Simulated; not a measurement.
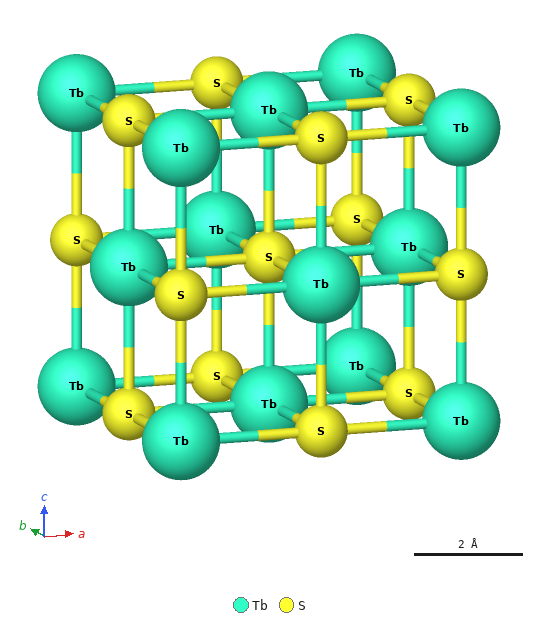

Figure 1. The structure as given in the input (ball-and-stick view of the cell 4 times as large as that of the calculation, set on its symmetry axes, seen slightly off an axis). An atom can appear more than once, as a periodic image.

# TbS: phonon calculation

System: TbS (Fm-3m, 2 atoms in the cell).
Method: DFT PBE, scalar-relativistic, plane waves, PAW; 4f electrons in the core of a trivalent norm-conserving potential.

The structure was made by a generator, so it may or may not be a known phase.

The input
```yaml
crystal:
  lattice:
    - [0.0, 2.7740507313, 2.7740507313]
    - [2.7740507313, 0.0, 2.7740507313]
    - [2.7740507313, 2.7740507313, 0.0]
  atoms:
    - { symbol: Tb, position: [0.0, 0.0, 0.0] }
    - { symbol: S, position: [0.5, 0.5, 0.5] }
basis:
  ecutwfc: 690
kpoints:
  mp_grid: { grid: [20, 20, 20] }
hamiltonian:
  xc: pbe
  pseudopotentials:
    kind: paw
    paw: { Tb: "pseudopotentials/pbe/nc/lanthanide_3plus/Tb.nc.paw" }
scf:
  occupations: { method: fermi_dirac, width: 0.15 }
output:
  eigenvalues: true
phonons:
  method: dfpt
  eigenvectors: true
  qmesh: [4, 4, 4]
  temperatures: { t_max: 1000, t_step: 100 }
  qpath:
    path:
      - [[0.0, 0.0, 0.0], [0.5, 0.0, 0.5], [0.625, 0.25, 0.625]]
      - [[0.375, 0.375, 0.75], [0.0, 0.0, 0.0], [0.5, 0.5, 0.5], [0.5, 0.25, 0.75], [0.5, 0.0, 0.5]]
    npoints: 8
```

Launched with:
```bash
dft run input.yaml --threads 1 --pin off --max-ram 2560MiB --backend cpu --events-out ev --progress --plain --runs-dir out
```

What the program printed
```
Tb: read from a norm-conserving record beside PAW files; such a site has no one-centre terms, and under a hybrid no exact exchange with its core (scaled_semilocal), whatever hamiltonian.pseudopotentials.frozen_core_exchange says
Engine: dft, x86_64-unknown-linux-gnu
Pseudopotentials: kind: paw
Pseudopotential: Tb, nc, valence charge 11, recommended cutoff 680.284656 eV (normal), [file]
Pseudopotential: S, paw, valence charge 6, recommended cutoff 420 eV (normal), S.paw
Functional definition: PBE
  parameter kappa = 0.804
  parameter beta = 0.06672455060314922
  exchange = pbe_x(kappa = kappa, mu = beta*pi^2/3)
  correlation = pbe_c(beta = beta)
Error: memory limit exceeded: the `cold-start seed` phase of `dfpt pair set` needs 7.46 GiB against the run's memory maximum of 2.50 GiB; largest carriers: wavefunctions 5.45 GiB, plane-wave basis 1.72 GiB, unmodelled-tail allowance 0.28 GiB, source scf tables 0.02 GiB, fft grid 0.00 GiB; this run sums exchange and correlation above basis.xc_grid: 1 (its plan line states the level, which a resume's fixed deck keeps): xc box scratch, where this phase holds it, is freed by typing basis.xc_grid: 1 where that is served, the dense box, on which forces and the stress change with where the atoms sit on the grid; above 1 it holds sets of fields, each of the dense FFT grid's size, one where xc_sum_sets_ram_shed is told, and more where that grid is small for the threads, which a lower --threads can ease, or where more sets divide its points along the first axis more evenly among the threads; basis.xc_grid: 2 can take less where it holds more than four sets; beside a kernel that the sum folds it holds no such fields, which stand under nonlocal-correlation fold; on files that bring a core charge a lower level frees more under converged xc re-evaluation or converged xc re-evaluation excess, where this phase holds it, and far more under ion tables or, behind the SCF, source scf tables, which hold that charge on the exchange–correlation grid, the cube of the level in points for each point of the dense grid (where the key is left out runs that use forces, runs that use the stress, dielectric runs by a finite field, finite-displacement phonons, runs of phonons.displacement_patterns under a GGA or a meta-GGA, phonons by method: dfpt, dielectric runs by the response, runs on support functions, runs on PAW files under a meta-GGA or a hybrid on one, runs at kind: all_electron or under a hybrid on a GGA, runs under a text's formulas of a gradient, and runs on PAW files that evaluate rPW86 or Becke's exchange or LYP's correlation can take a finer level, which can go by the root key accuracy; a number is taken as typed; a frozen pass over a finer state takes that state's level too); a lower level also moves a phonon response's frequencies, a U that a linear-response series measures and a field's Born charges, by the response (dielectric, § Limitations, in the input reference) or by a finite field; with basis.ecutrho_ratio left out a phonons.method: dfpt run under a GGA can take a denser grid at level 1, and more memory; under checkpoint.post_process_only, output.atomic_orbital_hamiltonian's pass stands at its saved state's level: that level is lowered only in the run that saves the state, and a lower --threads takes less chiefly on a dense grid that is small for the threads; a later phase of this entry needs more than this one; at the wavevector (0, 0.25, -0.5) of phonons.qmesh, the only one beyond the zone centre that is priced ahead; wavefunction blocks cannot be spilled: a `phonons` calculation is not among those that spill (`scf`, `evaluate`, and `md` and `relax` at a fixed cell)
with nothing else changed it takes a maximum of at least 7.47 GiB, with nothing to spare, and 8.22 GiB leaves up to a tenth: --max-ram 8.22GiB where that set the maximum, else more of the term that did, and with no share typed, where 8.22 GiB is over 0.88 of the host's memory or its container's limit, a share of 0.88 or more that holds the maximum too (--max-ram-frac F), where one does; The budget is ten elevenths of this run's memory maximum, which was set by `override`, `--max-ram`. Only more of that lifts it, as far as the next of its terms, where there is one: `probe`, the memory found free on the host or within its container's limit (plus what this process already holds); `hard-limit-fraction`, `--max-ram-frac`'s share of the host's memory or its container's limit, at most the whole. Or run on fewer --threads (every phase holds memory for each worker), or reduce the deck (k-points, bands, cutoff, basis.xc_grid; a resume cannot: its deck is fixed); --dry-run prints the memory plan (there is none under scf.eigensolver.kind: dense, nor of a phonons: deck that is refused for the q-mesh of its integrals; under relax.cell it leaves out what runs after the relaxation; the manual's page Python interface lists what else it leaves out, under The engine at run.memory_plan())
```

What the run reported

```csv
quantity,value
outcome,refused by the program
space group (tolerance 0.01 Å),Fm-3m (225)
hardware,"1 thread of Intel Xeon @ 2.70GHz, 189 GiB of memory available, shared host"
```

What went wrong

The program refused the input: “memory limit exceeded: the `cold-start seed` phase of `dfpt pair set` needs 7.46 GiB against the run's memory maximum of 2.50 GiB; largest carriers: wavefunctions 5.45 GiB, plane-wave basis 1.72 GiB, unmodelled-tail allowance 0.28 GiB, source scf tables 0.02 GiB, fft grid 0.00 GiB …” Results for this metal are sensitive to the k-point mesh.

Time and hardware: the PBE phonon run behind this lasted 83 s of wall time on one thread of Intel Xeon at 2.7 GHz. The machine was shared, so the time is rough. The program was a development build.
